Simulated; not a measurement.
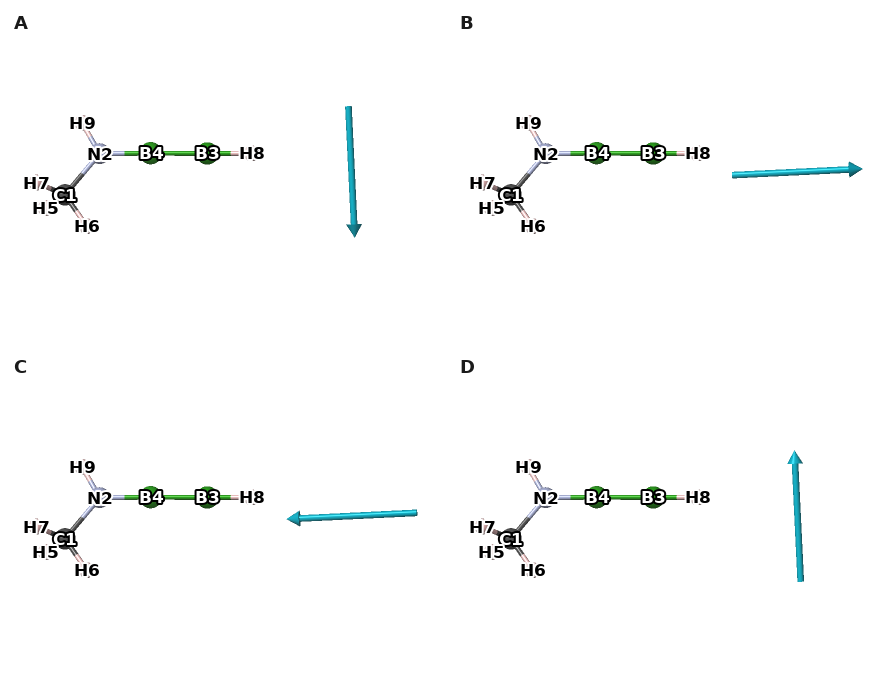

The same molecule four times, each with an arrow. The geometry was computed by an optimisation with PBE0-D4/def2-TZVP. No frequency run is at hand to confirm it as a minimum. Properties computed with RKS PBE0-D4/def2-TZVP.

> Which arrow points along the dipole moment, from the negative to the positive end?

C. The dipole moment is 3.10 D; it points from the side of H8 to the side of H5, H7 (the outermost atoms at the two ends).

Timing: a run of the PBE0-D4/def2-TZVP calculation behind this (9 atoms in its input) took 24 s on 2 threads of Intel Xeon Platinum 8259CL. The host was shared with other jobs. The program was a development build.
